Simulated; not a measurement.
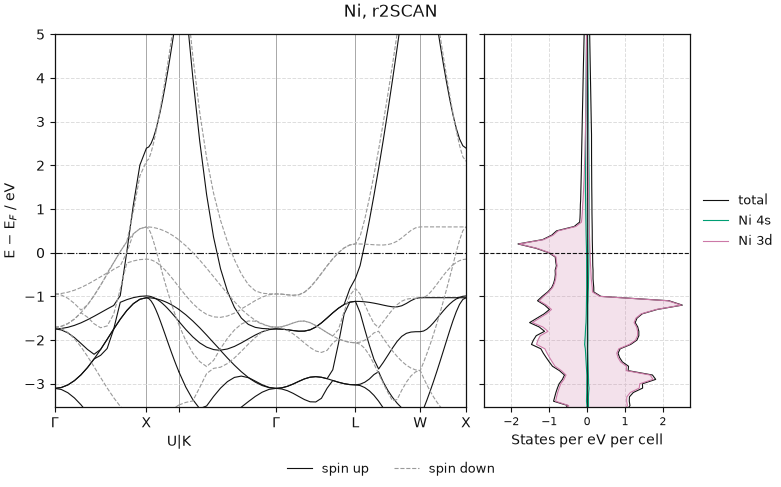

Band structure and density of states of Ni, space group Fm-3m, 1 atom in the cell, fcc type. Method: DFT r2SCAN, scalar-relativistic, plane waves, PAW, spin-polarised, 20×20×20 k mesh, 600 eV cutoff, Gaussian smearing of 0.05 eV. Energies are counted from the Fermi level. The partial curves are projected on Löwdin-orthogonalised atomic shells; they sum to less than the total at higher energies, where shells without a projector contribute. Spin-down states are drawn negative.

A metal: 1 spin-up and 3 spin-down bands cross the Fermi level along this path. Bands cross the Fermi level on every line of the path. The density of states at the Fermi level is about 1.3 per eV and cell (mean within 0.25 eV). By projected weight, the states within 0.3 eV of the Fermi level are Ni 3d almost alone.

A run of the r2SCAN single point behind this took 25 s of wall time on 2 threads (processor not recorded). The program was a development build.
